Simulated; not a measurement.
# ZrPbO3 (model cell, started as cubic perovskite with Zr in the octahedra): following an unstable mode, part 3 of 3

Wanted: the energy along a soft mode of ZrPbO3 (model cell, started as cubic perovskite with Zr in the octahedra) and the structure at the end.

DFT PBEsol, scalar-relativistic, plane waves, PAW; PAW set soft_1.

So far. Step 5 (Energy along the mode, all amplitudes (two of the runs …): The lowest of the steps tried is at 0.32 Å, 37.5 meV/atom below the parent; the bottom of the well need not coincide with a step. Step 7 (The new phase in its own primitive cell): The largest force component left is 0.045 meV/Å and the pressure is -0.001 GPa, within the tolerances set. The cell now holds 13.95 Å³/atom. The relaxed cell has a = 5.842, c = 14.160 Å (conventional setting).

## 8. Modes of the new phase, k-mesh 6×6×6

A relaxed structure may still be a saddle point, so its zone-centre modes are computed. The response to a homogeneous field gives the Born charges and the dielectric tensor.

Contents of input.yaml:

```yaml
crystal:
  lattice:
    - [2.9212274417, 1.6865714499, 4.7198829015]
    - [-2.9212274417, 1.6865714499, 4.7198829015]
    - [0.0, -3.3731428997, 4.7198829015]
  atoms:
    - { symbol: Pb, position: [0.75, 0.75, 0.75] }
    - { symbol: Pb, position: [0.25, 0.25, 0.25] }
    - { symbol: Zr, position: [0.5, 0.5, 0.5] }
    - { symbol: Zr, position: [0.0, 0.0, 0.0] }
    - { symbol: O, position: [0.1833045072, 0.75, 0.3166954928] }
    - { symbol: O, position: [0.8166954928, 0.25, 0.6833045072] }
    - { symbol: O, position: [0.3166954928, 0.1833045072, 0.75] }
    - { symbol: O, position: [0.6833045072, 0.8166954928, 0.25] }
    - { symbol: O, position: [0.25, 0.6833045072, 0.8166954928] }
    - { symbol: O, position: [0.75, 0.3166954928, 0.1833045072] }
kpoints:
  mp_grid: { grid: [6, 6, 6] }
hamiltonian:
  xc: pbesol
  pseudopotentials: { kind: paw, paw: { folder: soft_1 }, xc_functional: pbe }
scf:
  occupations: { method: fixed }
output:
  eigenvalues: true
phonons:
  method: dfpt
  dielectric: true
  rigid_motions: translations
```

The run is started by

```console
$ dft run input.yaml --threads 8 --pin off --max-ram 16384MiB --backend cpu --events-out ev --progress --plain --runs-dir out
```

Numbers of over 12 decimals in the logs are rounded to 6 here.

What it wrote:

```text
[...]
Crystal: 10 atoms, lattice volume = 139.525 Å³
Basis set: ecut = 420 eV, 2727 PW (Γ), exchange–correlation on 80×80×80 points (8 copies of the dense FFT grid, shifted against one another)
Bands: 54, of which v1, the nominal top of the filled ones, is band 44 counted from 1 (43 counted from 0)
Symmetry: 12 space group operations
k-points: 112 of 216 (irreducible under 1 space group operation, time reversal used)
[...]
SCF iter   1: F=—  HF=-35148.527274 eV  |F-HF|=—  |Δ(HF+E_count)|=         —  Δρ=5.17e-2  dr2=6.15e0  ethr=3.10e-3  ⟨swp⟩=5.0  Hψ=19913  notcnv=0  defer=782
[...]
SCF iter  10: F=-35146.576371 eV  HF=-35146.576371 eV  |F-HF|=1.46e-11  |Δ(HF+E_count)|=  3.57e-10  Δρ=1.31e-7  dr2=1.97e-11  ethr=1.00e-12  ⟨swp⟩=15.1  Hψ=41038  notcnv=0
SCF 1 converged in 10 iterations: F = -35146.576371 eV  dr2 = 1.97e-11
[...]
NSCF: frozen V_eff on 6 k-points
DFPT response loops at Γ: preconditioner auto → Resta (q_TF=auto, 2.527 Å⁻¹)  ε∞=4.7 (no band partly filled); β = 1.00, the filter's whole step (`scf.mixing.beta` (0.50) is not read by the response loops at its default; to damp them type it under 1.00, their step now; it binds the ground state too); Broyden in place of MSR1
── the response to a field inside a basis, on 6×6×6 k-points: an SCF that follows is theirs, and a resumed run solves both again ──
Bands: 45, of which v1, the nominal top of the filled ones, is band 44 counted from 1 (43 counted from 0)
k-points: 28 of 216
[...]
Eigensolver: Dense (28 Hₖ)
SCF iter   1: F=—  HF=-35146.307733 eV  |F-HF|=—  |Δ(HF+E_count)|=         —  Δρ=5.41e-4  dr2=1.09e-4  ethr=1.00e-1
[...]
SCF iter   5: F=-35146.307870 eV  HF=-35146.307870 eV  |F-HF|=1.79e-9  |Δ(HF+E_count)|=   2.02e-7  Δρ=1.67e-6  dr2=3.45e-9  ethr=1.98e-10
SCF 1 converged in 5 iterations: F = -35146.307870 eV  dr2 = 3.45e-9
[...]
SCF converged after 10 iterations
Free energy (F): -35146.576371 eV
[...]
Internal energy: -35146.576371 eV  (E = F + TS)
E sigma→0 (E₀):  -35146.576371 eV
Fermi energy:    10.294877 eV
[...]
--- Band table (eV; the first three rows and the last of 112) ---
  k-point 0: bands = [... 40 lower, 9.4495, 9.5341, 9.5341, 9.6980, 13.5650, 13.5709, 13.5709, 16.0844, ... 6 higher]
  k-point 1: bands = [... 40 lower, 9.1878, 9.5094, 9.6104, 9.8472, 13.7813, 13.8020, 13.8280, 15.4861, ... 6 higher]
  k-point 2: bands = [... 40 lower, 9.1207, 9.3475, 9.5081, 9.7982, 13.9306, 14.0909, 14.3799, 14.7875, ... 6 higher]
  k-point 111: bands = [... 40 lower, 8.9739, 8.9739, 9.8663, 9.8663, 13.1590, 13.1590, 15.1642, 15.1642, ... 6 higher]
--- Phonons (Γ-DFPT): 6 representative perturbations + reference, on 112 of 216 k-points (Σ response iterations 24) ---
  k mesh reduced under 1 symmetry operation, with k and −k counted as one. Each operation leaves every solved perturbation unchanged. A smaller set is not considered because the run solves the response to a homogeneous field
  ASR residual: 6.796e-5 → 0.000e0 eV/Å²; symmetrization residual: 3.710e-6 eV/Å²
  ASR residual per site (eV/Å²): 6.80e-5 6.80e-5 1.80e-5 1.80e-5 3.86e-5 3.86e-5 3.93e-5 3.93e-5 3.86e-5 3.86e-5
  Γ frequencies (cm⁻¹): -78.91 -27.24 -27.24 0.00 0.00 0.00 22.11 43.83 43.83 110.95 110.95 162.01 162.01 167.29 182.96 182.96 253.71 268.08 286.80 288.07 288.07 297.78 327.74 327.74 461.69 487.91 487.91 537.88 537.88 771.88
  ε∞ (high-frequency dielectric tensor):
        6.741277     0.000000     0.000000
        0.000000     6.741277    -0.000000
        0.000000    -0.000000     6.533620
  softest optical mode at Γ: -78.91 cm⁻¹; the repairs (sum rule, projections) moved no ω² at Γ by more than (1.63 cm⁻¹)²
  Born effective charges Z* (e; rows j = field, columns β = displacement):
    site 0:
         3.81099    0.00000    0.00000
        -0.00000    3.81099   -0.00000
        -0.00000   -0.00000    3.33267
    site 1:
         3.81099    0.00000    0.00000
        -0.00000    3.81099   -0.00000
         0.00000   -0.00000    3.33267
    site 2:
         6.12505   -0.11222    0.00000
         0.11222    6.12505   -0.00000
        -0.00000   -0.00000    5.74987
    site 3:
         6.12505    0.11222   -0.00000
        -0.11222    6.12505   -0.00000
         0.00000   -0.00000    5.74987
    site 4:
        -3.61576    0.52611   -0.96553
         0.52611   -3.00827    0.55745
        -0.93641    0.54064   -3.02752
    site 5:
        -3.61576    0.52611   -0.96553
         0.52611   -3.00827    0.55745
        -0.93641    0.54064   -3.02752
    site 6:
        -2.70452    0.00000    0.00000
        -0.00000   -3.91951   -1.11490
         0.00000   -1.08128   -3.02752
    site 7:
        -2.70452   -0.00000    0.00000
        -0.00000   -3.91951   -1.11490
         0.00000   -1.08128   -3.02752
    site 8:
        -3.61576   -0.52611    0.96553
        -0.52611   -3.00827    0.55745
         0.93641    0.54064   -3.02752
    site 9:
        -3.61576   -0.52611    0.96553
        -0.52611   -3.00827    0.55745
         0.93641    0.54064   -3.02752
  Z* charge neutrality: 1.483e-2 e pre-enforcement
  solved inside a basis spanned on kpoints, on 6×6×6 k-points, its susceptibility summed on 10×10×10: ε∞ is read to err by 2.9e-2, Z* by 2.8e-2 e (field_mesh: kpoints solves on kpoints); Z* is corrected for what the basis lacks
  optical modes at Γ without the LO–TO term, one row a degenerate level:
      ω (cm⁻¹)  modes    IR ((D/Å)²/amu)
        -78.91      1            35.0060
        -27.24      2             0.0000
         22.11      1             0.0000
         43.83      2            58.8836
        110.95      2             0.0000
        162.01      2            28.6520
        167.29      1            34.1358
[...]
optical modes at Γ + LO–TO along q̂ = [1.0000, 0.0000, 0.0000]:
      ω (cm⁻¹)  modes    IR ((D/Å)²/amu)
[...]
optical modes at Γ + LO–TO along q̂ = [0.0000, 1.0000, 0.0000]:
      ω (cm⁻¹)  modes    IR ((D/Å)²/amu)
[...]
optical modes at Γ + LO–TO along q̂ = [0.0000, 0.0000, 1.0000]:
      ω (cm⁻¹)  modes    IR ((D/Å)²/amu)
[...]
182.96      2            79.7721
        253.71      1             0.0000
        268.08      1             0.0000
        286.80      1             0.0000
        288.07      2            12.2741
        297.78      1             0.0000
        319.64      1            14.7485
        327.74      2             0.0000
        487.91      2            71.8099
        537.88      2             0.0000
        615.10      1            93.1422
        771.88      1             0.0000
```

The job ended after 2.4 min (8 threads of Arm Neoverse V2, shared host; peak memory 3.6 GiB).

Numbers from this step:

- sum-rule residual before enforcement: 6.80e-5 eV/Å²
- miss of the charge sum rule: 0.01483 e
- estimated error of the dielectric tensor: 0.02877
- estimated error of the Born charges: 0.02773 e
- point group: -3m
- highest optical mode at the zone centre (no LO-TO term): 771.9 cm⁻¹
- lowest optical zone-centre mode: -78.91 cm⁻¹
- mean high-frequency dielectric constant: 6.672
- largest Born charge (third of the trace): 6.000 e
- top of the zone-centre spectrum with the field: 771.9 cm⁻¹

Without the LO-TO term. Patterns of degenerate modes are one choice out of their space. Modes at Γ, with each element's share of the kinetic energy (negative means imaginary):

```
mode  frequency (cm⁻¹)  symmetry  Pb %  Zr %  O %
   1             -78.9       A2u    30     7   62
   2             -27.2        Eg    53     0   47
   3             -27.2        Eg    53     0   47
   4               0.0  acoustic    60    26   14
   5               0.0  acoustic    60    26   14
   6               0.0  acoustic    60    26   14
   7              22.1       A2g    97     0    3
   8              43.8        Eu    30    12   58
   9              43.8        Eu    30    12   58
  10             111.0        Eg    47     0   53
  11             111.0        Eg    47     0   53
  12             162.0        Eu    10    44   47
  13             162.0        Eu    10    44   47
  14             167.3       A2u    10    63   27
  15             183.0        Eu     0    20   80
  16             183.0        Eu     0    20   80
  17             253.7       A1g     0     0  100
  18             268.1       A1u     0    77   23
  19             286.8       A2g     3     0   97
  20             288.1        Eu     0    96    4
  21             288.1        Eu     0    96    4
  22             297.8       A1u     0    23   77
  23             327.7        Eg     1     0   99
  24             327.7        Eg     1     0   99
  25             461.7       A2u     0     3   97
  26             487.9        Eu     0     2   98
  27             487.9        Eu     0     2   98
  28             537.9        Eg     0     0  100
  29             537.9        Eg     0     0  100
  30             771.9       A2g     0     0  100
```

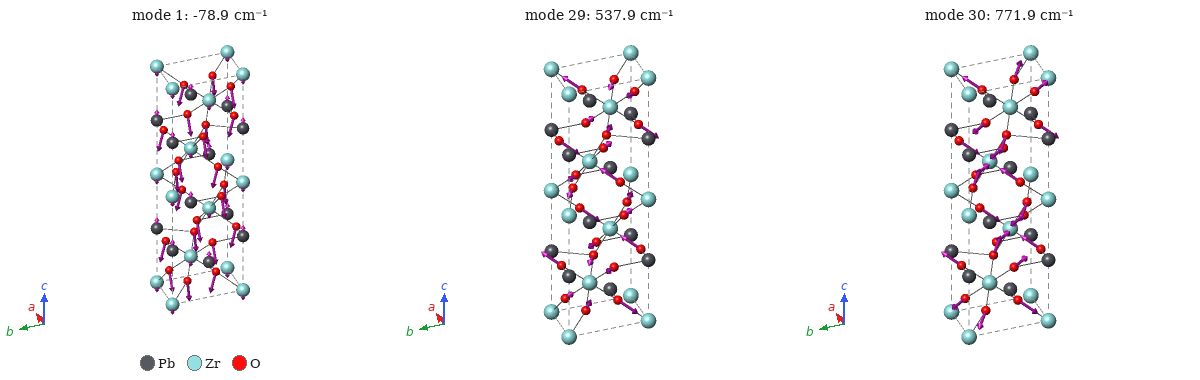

Displacement patterns of modes 1, 29 and 30 at Γ; arrows are exaggerated. Bonds to atoms that aren't drawn are left out. Some periodic images of atoms are drawn too.

Optical modes at the zone centre, without and with the macroscopic field of the longitudinal modes; each column is sorted by frequency, so a row need not hold one and the same mode. Modes with and without the field, by row:

```
rank among optical modes  no field (cm⁻¹)  q along (1, 0, 0) (cm⁻¹)  q along (0, 0, 1) (cm⁻¹)
                       1            -78.9                     -78.9                     -27.2
                       2            -27.2                     -27.2                     -27.2
                       3            -27.2                     -27.2                      22.1
                       4             22.1                      22.1                      43.8
                       5             43.8                      43.8                      43.8
                       6             43.8                     103.4                      92.3
                       7              111                       111                       111
                       8              111                       111                       111
                       9              162                       162                       162
                      10              162                     167.3                       162
                      11            167.3                       168                       183
                      12              183                       183                       183
                      13              183                     253.7                     253.7
                      14            253.7                     268.1                     268.1
                      15            268.1                     276.6                     286.8
                      16            286.8                     286.8                     288.1
                      17            288.1                     288.1                     288.1
                      18            288.1                     297.8                     297.8
                      19            297.8                     327.7                     319.6
                      20            327.7                     327.7                     327.7
                      21            327.7                     375.8                     327.7
                      22            461.7                     461.7                     487.9
                      23            487.9                     487.9                     487.9
                      24            487.9                     537.9                     537.9
                      25            537.9                     537.9                     537.9
                      26            537.9                     641.2                     615.1
                      27            771.9                     771.9                     771.9
```

Born charge (rows field, columns displacement) (e), principal values of the symmetric part by kind of site:

```
atom  atoms with these values    low  middle   high   mean
 Pb1                        2   3.33    3.81   3.81   3.65
 Zr3                        2   5.75    6.13   6.13   6.00
  O5                        6  -4.66   -2.70  -2.29  -3.22
```

In full for Pb1:

```
3.81 0.00 0.00
0.00 3.81 0.00
0.00 0.00 3.33
```

High-frequency dielectric tensor:

```
6.74 0.00 0.00
0.00 6.74 0.00
0.00 0.00 6.53
```

Transverse modes; imaginary modes are left out. Infrared lines, with heights relative to the strongest:

```
position (cm⁻¹)  relative intensity
             22                 0.0
             44                  74
            111                 0.0
            162                  36
            167                  43
            183                 100
            254                 0.0
            268                 0.0
            287                 0.0
            288                  15
            298                 0.0
            328                 0.0
            462                  49
            488                  90
            538                 0.0
            772                 0.0
```

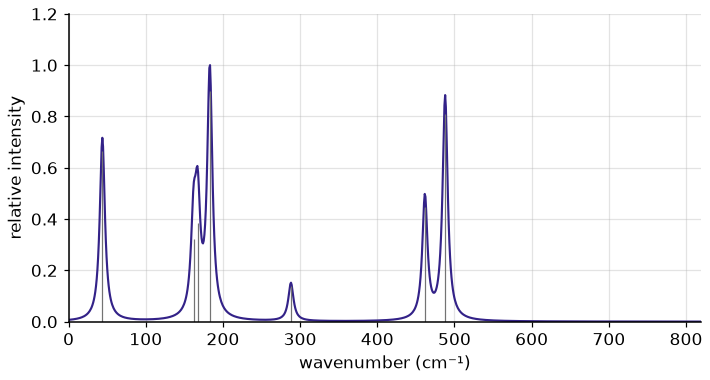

The infrared spectrum, broadened with Lorentzians of width 8 cm⁻¹; bars mark the lines.

Before it was imposed, the acoustic sum rule was missed by 6.8e-5 eV/Å² and the charge sum rule by 0.015 e. Small misses are needed for a sound result but don't prove that mesh and cutoff are converged. The lowest optical mode is imaginary, 78.9i cm⁻¹, so the energy falls along it.

## 9. Results

```json
{
 "unstable mode of the parent": "q = (-0.5, -0.5, -0.5), 182i cm⁻¹",
 "depth at the lowest point sampled": "37.5 meV/atom",
 "largest atomic shift at that point": "0.32 Å",
 "space group reached (within 0.01 Å)": "R-3c",
 "energy gained over the parent (first relaxation, on the mesh of the frozen mode)": "43.3 meV/atom",
 "volume per atom, phase reached": "14.0 Å³",
 "gap on the k-mesh, phase reached": "2.69 eV",
 "lowest optical zone-centre mode, phase reached": "-78.9 cm⁻¹",
 "highest optical mode at the zone centre (no LO-TO term), phase reached": "772 cm⁻¹"
}
```

What this shows: Along this mode the structure falls into R-3c, 43.3 meV/atom below the parent. At the parent's cell the well is 37.45 meV/atom deep on the steps tried, with its lowest point at a shift of 0.32 Å. Relaxing atoms and cell changes the gain by +5.84 meV/atom against the lowest step (energies at zero smearing). The new phase still has an imaginary mode at the zone centre of its cell, so it is a saddle point on the way to a lower structure. Of the 4 patterns followed to their end from this parent, this one ends 3.04 meV/atom above the lowest, Imma. Each path keeps the symmetry of its pattern, so a lower phase may lie along a pattern not tried. The q mesh stands for a supercell only 8.3 Å across, so branches between the solved wavevectors are rough. Spin-orbit coupling is left out, which can matter for the heavy elements here. The PAW files were made for PBE and serve the other functionals too. The starting cell was built on a prototype and not taken from a measurement, so the phase need not exist.

[Logs are printed without paths, hosts, clocks, repeated set-up lines and the standing remarks that a program may print on its own settings, such as how far it seeks lower states.]

[Hosts, paths, dates, database ids (printed as entryN), source tags and the programs' standing remarks are cut or masked in the printed files.]
